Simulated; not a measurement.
# From PBEsol to G0W0: InGa5As6 (zincblende [001] superlattice)

How far does one-shot GW move the PBEsol gap of InGa5As6 (zincblende [001] superlattice)?

Program: an electronic-structure code. Level of theory: PBEsol, then G0W0 on it, plane waves, PAW. Results are calculated unless marked as measured.

**1. Set-up**

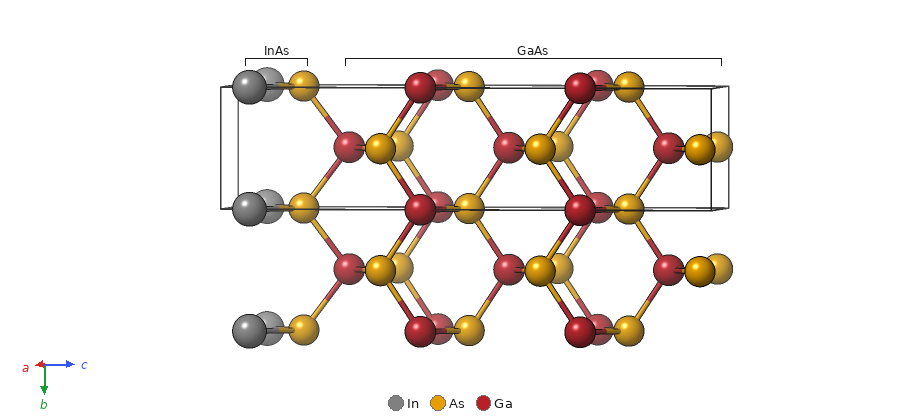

Start, viewed from the side, with the c axis across the page; indium grey, arsenic orange, gallium red. 1×2×1 cells are drawn. Some periodic images of atoms are drawn too.

The cell holds 12 atoms: 1 In, 6 As and 5 Ga. Cell: a = 4.133 Å, b = 4.133 Å, c = 16.789 Å, α = 90.0°, β = 90.0°, γ = 90.0°. It derives from InAs. Regions: InAs, 2 atoms (1 In and 1 As); GaAs, 10 atoms (5 Ga and 5 As). The structure's axis is c.

The start is a generated structure, not a measured one.

The logs state that the PAW files were generated under PBE.

**2. Relaxing the structure**

The structure is relaxed first.

This step: DFT, PBEsol, plane waves, PAW; PAW set soft_1.

Contents of input.yaml:

```yaml
crystal:
  lattice:
    - [4.13293307, 0.0, 0.0]
    - [0.0, 4.13293307, 0.0]
    - [0.0, 0.0, 16.7887041113]
  atoms:
    - { symbol: In, position: [0.0, 0.0, 0.040717864] }
    - { symbol: As, position: [0.5, 0.0, 0.1335392237] }
    - { symbol: Ga, position: [0.5, 0.5, 0.2263605834] }
    - { symbol: As, position: [0.0, 0.5, 0.3077963114] }
    - { symbol: Ga, position: [0.0, 0.0, 0.3892320395] }
    - { symbol: As, position: [0.5, 0.0, 0.4706677676] }
    - { symbol: Ga, position: [0.5, 0.5, 0.5521034956] }
    - { symbol: As, position: [0.0, 0.5, 0.6335392237] }
    - { symbol: Ga, position: [0.0, 0.0, 0.7149749518] }
    - { symbol: As, position: [0.5, 0.0, 0.7964106798] }
    - { symbol: Ga, position: [0.5, 0.5, 0.8778464079] }
    - { symbol: As, position: [0.0, 0.5, 0.959282136] }
kpoints:
  mp_grid: { grid: [6, 6, 2] }
hamiltonian:
  xc: pbesol
  pseudopotentials: { kind: paw, paw: { folder: soft_1 }, xc_functional: pbe }
scf:
  occupations: { method: fermi_dirac, width: 0.02 }
relax:
  f_tol: 0.015
  max_steps: 100
  cell: {}
```

Launch:

```console
dft run input.yaml --threads 3 --pin off --max-ram 92160MiB --backend cuda --events-out ev --progress --plain --runs-dir out --devices 1 --max-vram 13GiB
```

Numbers of over 12 decimals in the logs are rounded to 6 here.

Output:

```text
GPUs: using 1 of 1 available (devices: 1).
Engine: dft, x86_64-unknown-linux-gnu
Pseudopotentials: kind: paw
Pseudopotential: In, paw, valence charge 13, recommended cutoff 420 eV (normal), soft_1/In.paw
Pseudopotential: As, paw, valence charge 15, recommended cutoff 420 eV (normal), soft_1/As.paw
Pseudopotential: Ga, paw, valence charge 13, recommended cutoff 420 eV (normal), soft_1/Ga.paw
Functional definition: PBEsol
  exchange = pbesol_x
  correlation = pbesol_c
device memory: the entry about to start is reckoned to put 5.2 GiB on a device that reports 53.2 GiB free (of which the cap on the GPU budget leaves the run 13.0 GiB)
GPU FFT provider: cuFFT
GPU libraries: cuBLAS 13.8.2, cuFFT 12.4.0, cuSOLVER 12.3.4
Crystal: 12 atoms, lattice volume = 286.770 Å³
Basis set: ecut = 420 eV, 5577 PW (Γ), exchange–correlation on 60×60×240 points (8 copies of the dense FFT grid, shifted against one another)
Bands: 101, of which v1, the nominal top of the filled ones, is band 84 counted from 1 (83 counted from 0)
Symmetry: 4 space group operations
Space group: Pmm2 (ITA 25), of the structure as read, at distance tolerance 6.6e-5 Å
k-points: 32 of 72
Non-local potential: In, projectors of the file, l = 0: 2, l = 1: 2, l = 2: 2, l = 3: 1
Non-local potential: As, projectors of the file, l = 0: 2, l = 1: 2, l = 2: 3, l = 3: 1
Non-local potential: Ga, projectors of the file, l = 0: 2, l = 1: 2, l = 2: 3, l = 3: 1
PAW form: soft (Blöchl's): semilocal exchange-correlation on the pseudo side does not see the compensation charge
PAW frozen core: In, regenerated for the run's functional, and the local potential with it (the file was generated under x = pbe(κ = 0.804, μ = 0.219515), c = pbe(β = 0.066725))
PAW frozen core: As, regenerated for the run's functional, and the local potential with it (the file was generated under x = pbe(κ = 0.804, μ = 0.219515), c = pbe(β = 0.066725))
PAW frozen core: Ga, regenerated for the run's functional, and the local potential with it (the file was generated under x = pbe(κ = 0.804, μ = 0.219515), c = pbe(β = 0.066725))
PAW one-centre angular grid: In, 590 points (default); XC on 64 Gauss nodes
PAW one-centre angular grid: As, 590 points (default); XC on 64 Gauss nodes
PAW one-centre angular grid: Ga, 590 points (default); XC on 64 Gauss nodes
Initial density: superposition of atomic densities (chi_scale 0.1, normalization cell, long waves kept (reshape's long-wave potential 0.17 eV rms))
Initial wavefunctions: pseudopotential atomic-orbital guess
GPU buffer pool allocated for 108000 grid points (all kernels)
GPU transforms: local potential and band sums: pruned to the plane-wave sphere, on 27×27×120
Functional: x = pbesol(κ = 0.804, μ = 0.123457), c = pbesol(β = 0.046)
SCF iter   1: F=—  HF=-53123.403982 eV  |F-HF|=—  |Δ(HF+E_count)|=         —  Δρ=3.97e-2  dr2=2.99e0  ethr=3.10e-3  ⟨swp⟩=6.0  Hψ=11369  notcnv=0  defer=8
preconditioner: auto → Kerker (q_TF=auto, 2.496 Å⁻¹)  [metal: Δε(μ)=0.006 eV  Ē_g=14.465 eV  σ=0.020 eV  W_gap=0.08  n_scr=84 (ndim 8)  ℏωp=22.8 eV  f_vac=0.005  D(μ)=0.69/eV (n_scr^D=2)]
SCF iter   2: F=—  HF=-53123.047093 eV  |F-HF|=—  |Δ(HF+E_count)|=   3.57e-1  Δρ=2.38e-2  dr2=1.44e0  ethr=1.78e-3  ⟨swp⟩=2.0  Hψ=3931  notcnv=0  defer=356
SCF iter   3: F=—  HF=-53122.728186 eV  |F-HF|=—  |Δ(HF+E_count)|=   3.19e-1  Δρ=3.71e-3  dr2=2.05e-1  ethr=8.56e-4  ⟨swp⟩=2.1  Hψ=3069  notcnv=0  defer=356
SCF iter   4: F=—  HF=-53122.739050 eV  |F-HF|=—  |Δ(HF+E_count)|=   1.09e-2  Δρ=3.49e-3  dr2=1.05e-1  ethr=1.22e-4  ⟨swp⟩=2.2  Hψ=5816  notcnv=0  defer=356
SCF iter   5: F=—  HF=-53122.719713 eV  |F-HF|=—  |Δ(HF+E_count)|=   1.93e-2  Δρ=1.01e-3  dr2=5.04e-2  ethr=6.23e-5  ⟨swp⟩=2.0  Hψ=4849  notcnv=0  defer=356
SCF iter   6: F=—  HF=-53122.719433 eV  |F-HF|=—  |Δ(HF+E_count)|=   2.80e-4  Δρ=5.81e-4  dr2=2.56e-2  ethr=3.00e-5  ⟨swp⟩=2.7  Hψ=4493  notcnv=0  defer=356
SCF iter   7: F=—  HF=-53122.717078 eV  |F-HF|=—  |Δ(HF+E_count)|=   2.35e-3  Δρ=6.25e-4  dr2=9.94e-3  ethr=1.52e-5  ⟨swp⟩=2.8  Hψ=5309  notcnv=0  defer=356
SCF iter   8: F=—  HF=-53122.715950 eV  |F-HF|=—  |Δ(HF+E_count)|=   1.13e-3  Δρ=3.84e-4  dr2=2.57e-3  ethr=5.91e-6  ⟨swp⟩=2.7  Hψ=5598  notcnv=0  defer=356
SCF iter   9: F=—  HF=-53122.715174 eV  |F-HF|=—  |Δ(HF+E_count)|=   7.76e-4  Δρ=1.84e-4  dr2=1.83e-4  ethr=1.53e-6  ⟨swp⟩=2.0  Hψ=5603  notcnv=0  defer=356
SCF iter  10: F=—  HF=-53122.714909 eV  |F-HF|=—  |Δ(HF+E_count)|=   2.64e-4  Δρ=7.45e-5  dr2=2.12e-5  ethr=1.09e-7  ⟨swp⟩=2.0  Hψ=5619  notcnv=0  defer=356
SCF iter  11: F=—  HF=-53122.715694 eV  |F-HF|=—  |Δ(HF+E_count)|=   7.84e-4  Δρ=3.44e-5  dr2=7.27e-6  ethr=1.26e-8  ⟨swp⟩=2.0  Hψ=5711  notcnv=0  defer=356
SCF iter  12: F=—  HF=-53122.715694 eV  |F-HF|=—  |Δ(HF+E_count)|=   7.44e-7  Δρ=1.75e-5  dr2=3.33e-6  ethr=4.33e-9  ⟨swp⟩=2.0  Hψ=5528  notcnv=0  defer=356
SCF iter  13: F=—  HF=-53122.715695 eV  |F-HF|=—  |Δ(HF+E_count)|=   2.34e-7  Δρ=9.18e-6  dr2=1.84e-6  ethr=1.98e-9  ⟨swp⟩=2.0  Hψ=5419  notcnv=0  defer=356
SCF iter  14: F=—  HF=-53122.715695 eV  |F-HF|=—  |Δ(HF+E_count)|=   1.24e-7  Δρ=5.40e-6  dr2=9.92e-7  ethr=1.09e-9  ⟨swp⟩=2.0  Hψ=4431  notcnv=0  defer=356
SCF iter  15: F=—  HF=-53122.715694 eV  |F-HF|=—  |Δ(HF+E_count)|=   3.15e-8  Δρ=3.92e-6  dr2=3.66e-7  ethr=5.90e-10  ⟨swp⟩=3.0  Hψ=5531  notcnv=0  defer=356
SCF iter  16: F=—  HF=-53122.715694 eV  |F-HF|=—  |Δ(HF+E_count)|=   2.44e-8  Δρ=2.65e-6  dr2=1.44e-7  ethr=2.18e-10  ⟨swp⟩=2.0  Hψ=4603  notcnv=0  defer=356
SCF iter  17: F=-53122.715694 eV  HF=-53122.715694 eV  |F-HF|=7.33e-8  |Δ(HF+E_count)|=  1.24e-10  Δρ=1.33e-6  dr2=7.70e-8  ethr=5.95e-11  ⟨swp⟩=4.0  Hψ=9532  notcnv=0
SCF 1 converged in 17 iterations: F = -53122.715694 eV  dr2 = 7.70e-8
  greatest PAW one-centre occupation: 0.999 electrons in one spin orbital (limit 2), on the As atom at site 1 (counted from 0), in its partial waves of l = 2
relax step   1: F+E_penalty+E_count = -53122.71569438 eV  Δ(F+E_penalty+E_count) = +0.000e0 eV  max|allowed force component| = 1.439e0 eV/Å  Δτ_max = 0.0000 Å  P = -0.540 GPa  Ω = 286.770 Å³  (17 SCF iters, dr2 threshold 1.00e-7 eV, accepted)
[...]
relax step   2: F+E_penalty+E_count = -53123.03626756 eV  Δ(F+E_penalty+E_count) = -3.206e-1 eV  max|allowed force component| = 4.246e-1 eV/Å  Δτ_max = 0.1949 Å  P = -0.413 GPa  Ω = 284.117 Å³  energy of the carried Pulay correction = +4.491e-4 eV  (8 SCF iters, dr2 threshold 1.20e-6 eV, accepted)
[...]
relax step   3: F+E_penalty+E_count = -53123.06851576 eV  Δ(F+E_penalty+E_count) = -3.225e-2 eV  max|allowed force component| = 4.036e-2 eV/Å  Δτ_max = 0.0571 Å  P = -0.044 GPa  Ω = 282.489 Å³  energy of the carried Pulay correction = +7.268e-4 eV  (6 SCF iters, dr2 threshold 1.20e-6 eV, accepted)
[...]
relax step   4: F+E_penalty+E_count = -53123.06938049 eV  Δ(F+E_penalty+E_count) = -8.647e-4 eV  max|allowed force component| = 6.547e-3 eV/Å  Δτ_max = 0.0108 Å  P = -0.013 GPa  Ω = 282.377 Å³  energy of the carried Pulay correction = +7.459e-4 eV  (6 SCF iters, dr2 threshold 1.02e-7 eV, accepted)
[...]
relax step   5: F+E_penalty+E_count = -53123.06872216 eV  Δ(F+E_penalty+E_count) = +6.583e-4 eV  max|allowed force component| = 6.494e-3 eV/Å  Δτ_max = 0.0000 Å  P = -0.014 GPa  Ω = 282.377 Å³  stress off target by 2.68e-2 GPa  SCF on the basis re-selected at this cell (its energy is not comparable with the rows above)  (7 SCF iters)
basis re-selected at this cell: Δ(F+E_penalty+E_count) = +6.583e-4 eV, ΔP = -0.001 GPa vs the last step (what re-selecting the basis moved, of the pressure what is left beyond the Pulay correction that the steps carried, after the strain that the cell walked since its last selection, with what the two solves' SCF thresholds leave and, on support functions, any second-order correction that the steps lacked; it is no m [...]
SCF converged after 7 iterations
Free energy (F): -53123.068722 eV
Harris-Foulkes:  -53123.068722 eV  (|F-HF|=2.91e-10)
Internal energy: -53123.068630 eV  (E = F + TS)
E sigma→0 (E₀):  -53123.068676 eV
Entropy (-TS):   -0.000092 eV (-0.008 meV/atom)
Fermi energy:    7.824687 eV
--- Per-component energies (eV) ---
  E_band       = -1946.606978
  E_kinetic    = 1365.893459
  E_local      = -22059.786360  (includes V_loc(G=0)·N_el)
  E_nonlocal   = -2484.074472
  E_hartree    = 12518.015480
  E_xc         = -875.693645
  E_vxc        = -812.292734  (∫ρ·V_xc dr)
  E_paw        = -25725.347509  (= ΣΔE_a)
  E_vpaw       = -2992.376924  (= ΣTr[D̂ρ^β])
  E_aug_tail   = -0.000905  (compensation charges beyond the density's cutoff)
  E_ewald      = -15872.424058
  E_core_change = 10.349380  (= ΣΔE_core)
  E_smearing   = -0.000092  (= −TS)
  E_closure    = -0.000000  (closes the sum)
  Σ components = -53123.068722   (vs F -53123.068722, Δ=0.00e0)
--- Forces (eV/Å), atoms counted from 1 ---
  atom   1  In     0.00000000    -0.00000000    -0.00024065
  atom   2  As     0.00000000     0.00000000    -0.00062103
  atom   3  Ga     0.00000000     0.00000000    -0.00649438
  atom   4  As    -0.00000000     0.00000000     0.00106874
  atom   5  Ga     0.00000000    -0.00000000    -0.00069388
  atom   6  As    -0.00000000    -0.00000000     0.00116506
  atom   7  Ga    -0.00000000    -0.00000000     0.00021671
  atom   8  As    -0.00000000    -0.00000000     0.00125417
  atom   9  Ga    -0.00000000    -0.00000000     0.00023006
  atom  10  As    -0.00000000    -0.00000000     0.00023679
  atom  11  Ga    -0.00000000    -0.00000000     0.00478090
  atom  12  As     0.00000000     0.00000000    -0.00090205
  max |Σ_I F_I| component: 4.42e-7 eV/Å
--- Stress (GPa, compression-positive) ---
       -0.004746       0.000000       0.000000
        0.000000      -0.026773       0.000000
        0.000000       0.000000      -0.011559
  P = ⅓ Tr σ = -0.0144 GPa (-0.144 kbar)
--- Band table (eV; the first three rows and the last of 32) ---
  k-point 0: bands = [... 80 lower, 6.8445, 7.6534, 7.7254, 7.7267, 7.9088, 8.9758, 9.0586, 9.2446, ... 13 higher]
  k-point 1: bands = [... 80 lower, 7.2954, 7.2968, 7.5006, 7.5022, 8.9504, 8.9532, 9.1667, 9.2061, ... 13 higher]
  k-point 2: bands = [... 80 lower, 6.8558, 6.8910, 7.0698, 7.6229, 9.2401, 9.3761, 9.6019, 9.6639, ... 13 higher]
  k-point 31: bands = [... 80 lower, 4.8951, 4.9287, 4.9287, 4.9555, 9.5467, 9.5472, 9.6201, 9.6202, ... 13 higher]
--- Relaxed structure (4 steps of the walk, 4 accepted, 1 SCFs on fresh bases) ---
  F+E_penalty+E_count = -53123.06872216 eV   max|allowed force component| = 6.494e-3 eV/Å   (the final SCF, on the basis selected at the relaxed cell)
  cell:  # Å, volume = 282.3770 Å³
    - [4.051454, 0.0, 0.0]
    - [0.0, 4.052266, 0.0]
    - [0.0, 0.0, 17.199684]
  atoms:
    - { symbol: In, position: [0.0, 0.0, 0.050220] }
    - { symbol: As, position: [0.500000, 0.0, 0.144762] }
    - { symbol: Ga, position: [0.500000, 0.5, 0.225263] }
    - { symbol: As, position: [0.0, 0.5, 0.306585] }
    - { symbol: Ga, position: [0.0, 0.0, 0.387782] }
    - { symbol: As, position: [0.500000, 0.0, 0.469000] }
    - { symbol: Ga, position: [0.500000, 0.5, 0.550181] }
    - { symbol: As, position: [0.0, 0.5, 0.631378] }
    - { symbol: Ga, position: [0.0, 0.0, 0.712602] }
    - { symbol: As, position: [0.500000, 0.0, 0.793832] }
    - { symbol: Ga, position: [0.500000, 0.5, 0.875166] }
    - { symbol: As, position: [0.0, 0.5, 0.955699] }
```

It took 38 s on 1 × NVIDIA H100 80GB HBM3 (shared by 6 runs) with 3 threads of AMD EPYC 7R13 (Zen 3), shared host; peak memory 1.1 GiB; 58 s of CPU time.

The steps of the relaxation:

| step | energy less that of the first step (eV) | largest force component (eV/Å) | pressure (GPa) | volume (Å³) |
| --- | --- | --- | --- | --- |
| 1 | 0.0000 | 1.4393 | -0.54 | 286.77 |
| 2 | -0.3206 | 0.4246 | -0.41 | 284.12 |
| 3 | -0.3528 | 0.0404 | -0.04 | 282.49 |
| 4 | -0.3537 | 0.0065 | -0.01 | 282.38 |
| 5* | -0.3530 | 0.0065 | -0.01 | 282.38 |

Relaxation steps marked * repeat the geometry before them on a plane-wave basis chosen anew for their cell, so energy and pressure can jump there.

The run keeps the 4 symmetry operations that it works with, so distortions that break them were not tested.

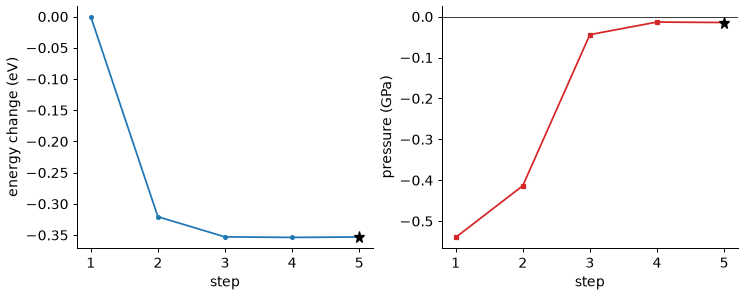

Energy and pressure along the relaxation. Stars mark steps on a basis chosen anew.

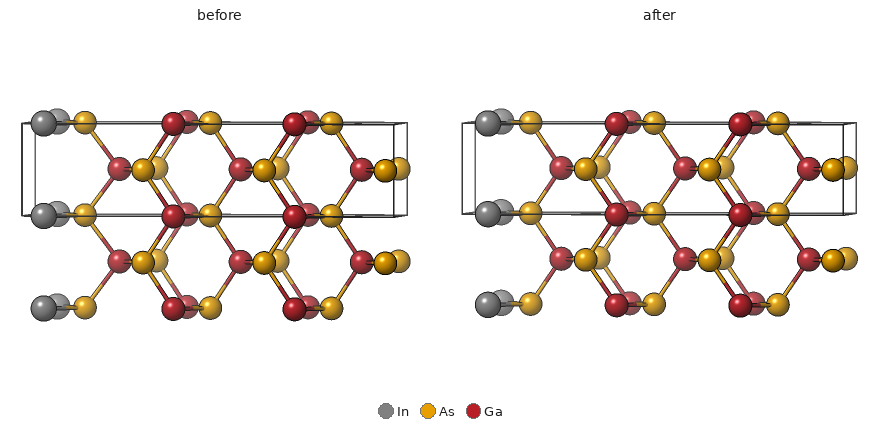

Before and after, at one scale.

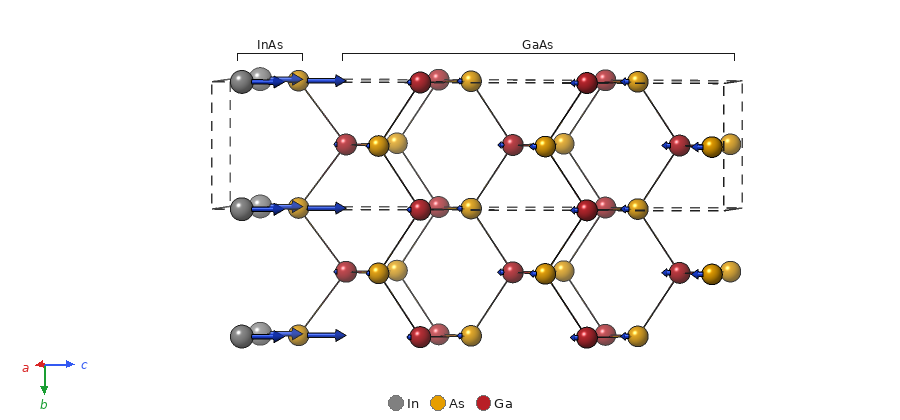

Displacements in the relaxation, exaggerated, measured against the changing cell; the longest in the cell stands for 0.19 Å. 1×2×1 cells are drawn. Some periodic images of atoms are drawn too.

| cell as run | before | after | change |
| --- | --- | --- | --- |
| a (Å) | 4.133 | 4.051 | -2.0 % |
| b (Å) | 4.133 | 4.052 | -2.0 % |
| c (Å) | 16.789 | 17.200 | +2.4 % |
| volume (Å³/atom) | 23.90 | 23.53 | -1.5 % |

The atoms that moved most (Å, as changes of fractional coordinates times the final cell):

| atom | dx | dy | dz | length |
| --- | --- | --- | --- | --- |
| As2 | 0.000 | 0.000 | 0.193 | 0.193 |
| In1 | 0.000 | 0.000 | 0.163 | 0.163 |
| As12 | 0.000 | 0.000 | -0.062 | 0.062 |
| Ga11 | 0.000 | 0.000 | -0.046 | 0.046 |
| As10 | 0.000 | 0.000 | -0.044 | 0.044 |
| Ga9 | 0.000 | 0.000 | -0.041 | 0.041 |
| As8 | 0.000 | 0.000 | -0.037 | 0.037 |
| Ga7 | 0.000 | 0.000 | -0.033 | 0.033 |

The program's warnings for this run: band table not solved further.

(Continued in part 2 of 3.)

[Paths, hosts, dates, memory and timing lines, banners, echoed tables and standing remarks are left out of the program output.]

[Logs are printed without paths, hosts, clocks, repeated set-up lines and the standing remarks that a program may print on its own settings, such as how far it seeks lower states.]

[Runs of the session that timed out or met a known fault of the program may be left out.]

[Cells called generated may have been cut or substituted from an entry of the Crystallography Open Database or the Materials Project.]

[Hosts, paths, dates, database ids (printed as entryN), source tags and the programs' standing remarks are cut or masked in the printed files.]

[Where an RPA ε∞ is given, it is that of the G0W0 mesh and is not shown converged in it. Names of k-points follow the symmetry that the program found, which can be lower than the space group named. Band edges on a path are those of the sampled points; other points can move an edge, and change direct to indirect where valleys lie close.]

[Hybrid gaps are those of their k-mesh and are not shown converged in it.]
